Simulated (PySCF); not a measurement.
C3H9FSi2

```yaml
atoms:
  - { symbol: C, position_ang: [2.2557, -0.3639, -0.4152] }
  - { symbol: Si, position_ang: [0.5974, 0.5062, -0.1678] }
  - { symbol: F, position_ang: [0.8767, 2.0990, -0.3753] }
  - { symbol: C, position_ang: [-0.9318, -0.0256, -1.1817] }
  - { symbol: Si, position_ang: [-1.9773, -0.2467, 0.4146] }
  - { symbol: C, position_ang: [-0.4147, 0.2251, 1.4279] }
  - { symbol: H, position_ang: [2.6471, -0.1721, -1.4093] }
  - { symbol: H, position_ang: [2.9889, -0.0085, 0.3018] }
  - { symbol: H, position_ang: [2.1624, -1.4374, -0.2941] }
  - { symbol: H, position_ang: [-1.3016, 0.7359, -1.8622] }
  - { symbol: H, position_ang: [-0.8069, -0.9317, -1.7674] }
  - { symbol: H, position_ang: [-2.4400, -1.6185, 0.6381] }
  - { symbol: H, position_ang: [-3.0883, 0.6961, 0.5445] }
  - { symbol: H, position_ang: [-0.0449, -0.5616, 2.0791] }
  - { symbol: H, position_ang: [-0.5272, 1.1119, 2.0450] }
```

Geometry: GFN2-xTB.

Method: PySCF, B3LYP/def2-SVPD, SCF density, gas phase.

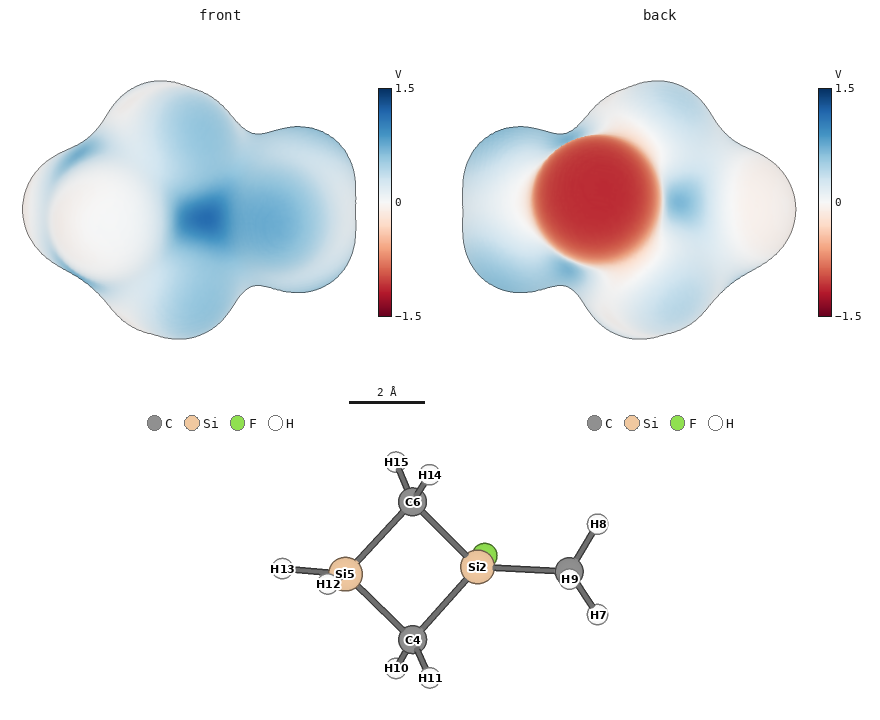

Figure 1. The electrostatic potential painted on the density surface at 0.001 e/bohr³, seen from the front and from behind; the colour scale runs from red (negative) to blue (positive). The bare structure is drawn below in the same view.

Question: Describe the electrostatic potential map.

Answer: The most negative region (about −1.1 V) lies over F3, the most positive (about +1.1 V) over Si2 and Si5.

Question: What dipole moment does the calculation give?

Answer: Its dipole moment is 1.82 D.

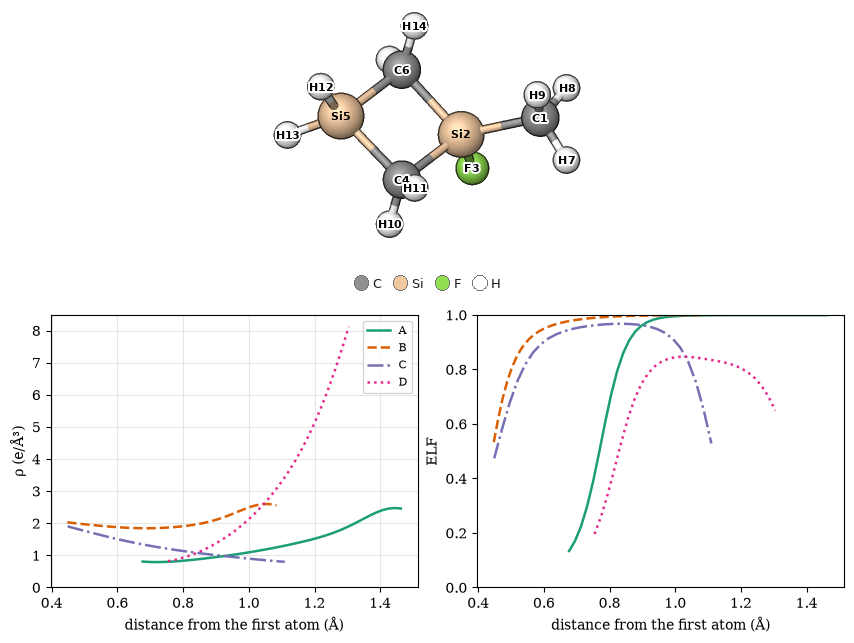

Figure 2. Total electron density and electron localisation function along straight lines between neighbouring atoms. The curves leave out the atomic cores. The structure is drawn too.

Question: Which curve belongs to which contact (C–H, C–Si, Si–F and Si–H)? The first atom named is at distance zero.

Answer: Curve A: Si–H (1.46 Å): ρ is about 0.79 e/Å³ halfway; the ELF climbs to about 1 towards the hydrogen, as it does in any bond to H. Curve B: C–H (1.08 Å): ρ at the midpoint is about 1.9 e/Å³; the ELF climbs to about 1 towards the hydrogen (a covalent bond by its length). Curve C: C–Si (1.89 Å): the density is about 0.96 e/Å³ at the midpoint; the ELF peaks at about 0.95 between the atoms, as expected for a shared electron pair. Curve D: Si–F (1.63 Å): ρ at the midpoint is about 0.98 e/Å³; the ELF peaks at about 0.85 in the valence shell of F, 0.6 Å from its nucleus, and is about 0.45 at the midpoint.

The TDDFT B3LYP/def2-SVPD run behind this (15 atoms in its input) needed 86 s on one thread of Intel Xeon at 2.5 GHz, with a peak memory of 0.77 GiB. The host was shared with other jobs, which can slow a run.
